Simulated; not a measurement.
**CH3GaO (SMILES C[O][Ga]): density, localisation and related maps**

```xyz
6

C     0.9201   -0.2387    0.4186
Ga   -1.6394    0.3820   -1.3942
O    -0.1938    0.0311   -0.3702
H     1.8045   -0.5202   -0.2005
H     1.2144    0.6458    1.0316
H     0.7300   -1.0812    1.1249
```

Geometry: PBE-D3(BJ)/def2-SVP.

Theory: isolated molecule in a Gaussian basis; Kohn-Sham density functional theory, functional PBE0.

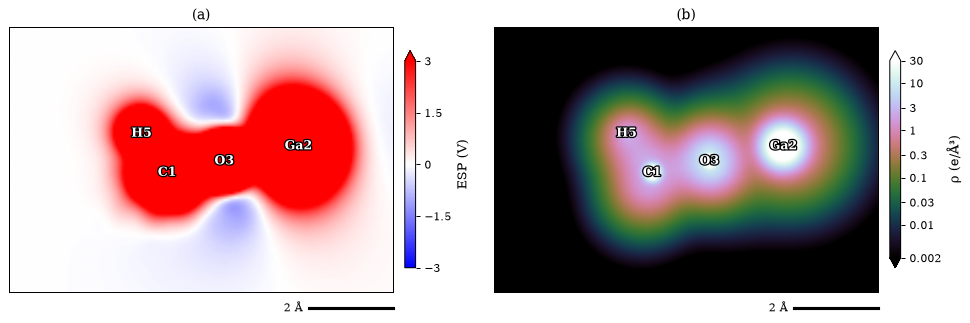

Figure 1. (a) molecular electrostatic potential; (b) total electron density on the plane of atoms O3, C1 and H5.

Question: Interpret the plot.

Answer: The plane passes through C, Ga, O and H nuclei.
C–O (1.39 Å): ρ at the midpoint is about 2.1 e/Å³, with its minimum of 1.8 e/Å³ about 0.5 Å from C.
Ga–O (1.81 Å): the density is about 0.77 e/Å³ at the midpoint.
C–H (1.12 Å): ρ is about 1.9 e/Å³ halfway.
In this plane, outside the dense part of the molecule, the potential is most negative (−1.2 V) near O3.

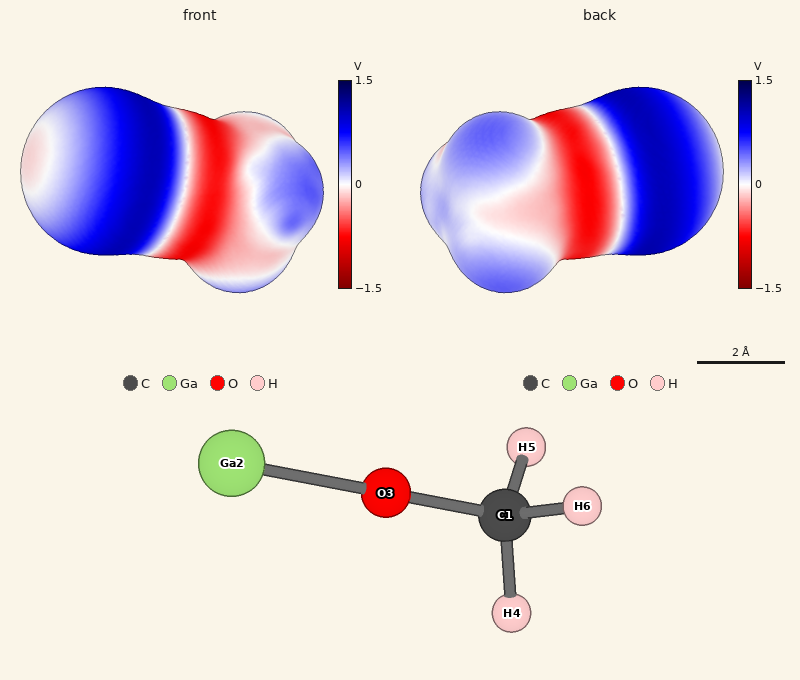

Figure 2. The molecular electrostatic potential painted on the density surface at 0.002 e/bohr³, seen from the front and from behind; the colour scale runs from red (negative) to blue (positive). The bare structure is drawn below in the same view.

Question: Which sites attract a positive test charge, and which a negative one?

Answer: A positive charge is drawn to the negative regions and a negative charge to the positive ones. The most negative region (about −0.8 V) lies over C1 and O3, the most positive (about +1.1 V) over Ga2.

Question: How polar is the molecule by this calculation?

Answer: Its dipole moment is 0.23 D.

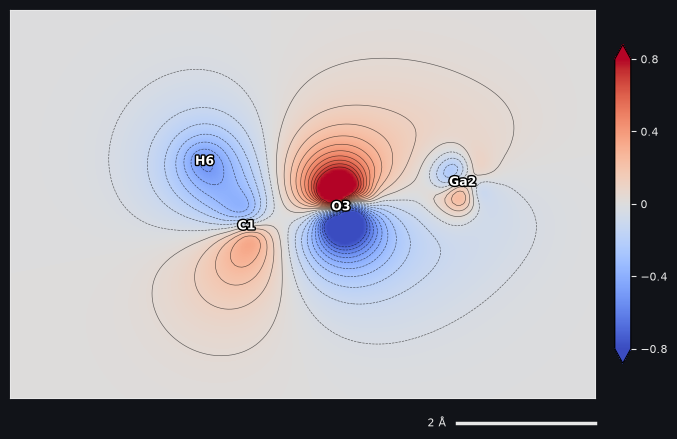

Figure 3. The HOMO−1 on the plane of atoms O3, C1 and H6 (values in Å⁻³ᐟ²; the overall sign is arbitrary).

Question: What is the character of this orbital?

Answer: Its weight (Hirshfeld) is mainly on O3 (about 60 %), C1 (about 15 %) and Ga2 (about 10 %). It is one of a degenerate set, so its orientation is arbitrary. Its energy is −7.63 eV.

Cost: the run behind this (6 atoms in its input) took 10 s of wall time on one thread of Intel Xeon at 2.5 GHz (Skylake/Cascade Lake). Launch command: `dft run input.yaml --threads 1 --pin off --max-ram 2610MiB --events-out events.jsonl --progress --plain --runs-dir runs`. The host was shared, so the time is rough. The program was a development build.
